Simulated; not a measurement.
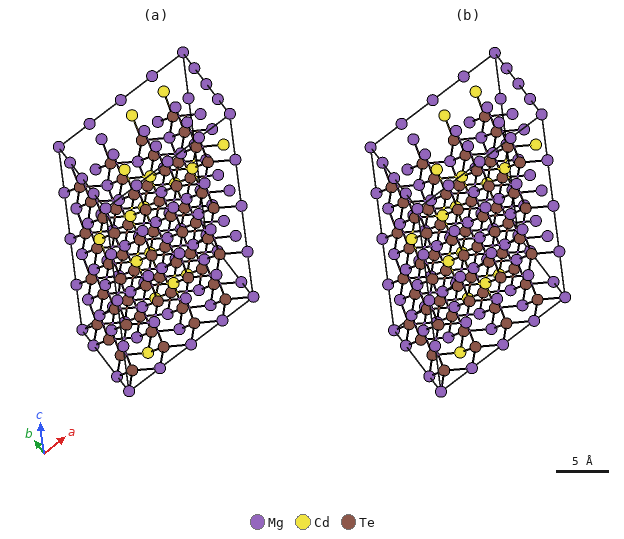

The structure of crystalline Mg52Cd12Te64 (a generated structure, set up in P1) before (left) and after (right) a relaxation, at one scale.

Style: ball-and-stick. Shown: the cell of the calculation, slightly off an axis.

Method: DFT, PBEsol, PAW, plane waves. (plane-wave cutoff 420 eV; k-point mesh 1 × 1 × 1; mesh shifted by (0.5, 0.5, 0.5); no spin polarisation; cell relaxed at fixed shape; force threshold 0.03 eV/Å; at most 80 steps)

**Describe what moved and what it gained.**

Over 3 geometry steps the energy falls by 4.0 meV per atom. The largest force component goes from 0.57 to 0.017 eV/Å. The pressure goes from 0.06 to 0.00 GPa. A Te atom moves most: 0.090 Å roughly along [1 −1 −3]. Largest moves by element: Te 0.090 Å, Mg 0.087 Å, Cd 0.059 Å. The cell doesn't change. Among the contacts that change: Mg–Te 2.665 → 2.786 Å, Mg–Te 2.685 → 2.789 Å, Mg–Te 2.877 → 2.785 Å, Cd–Te 2.723 → 2.812 Å. Bond angles that change, for instance: Te–Mg–Te 112.2° → 108.2°, Te–Mg–Te 112.0° → 108.7°, Mg–Te–Cd 112.0° → 109.2°. The space group stays P1 (No. 1).

Time and hardware: the run behind this (128 atoms in its input) needed 9.3 s of wall time on one NVIDIA GB200 GPU, with 8 threads of Arm Neoverse V2. The host was shared, so the time is rough. The program was a development build.
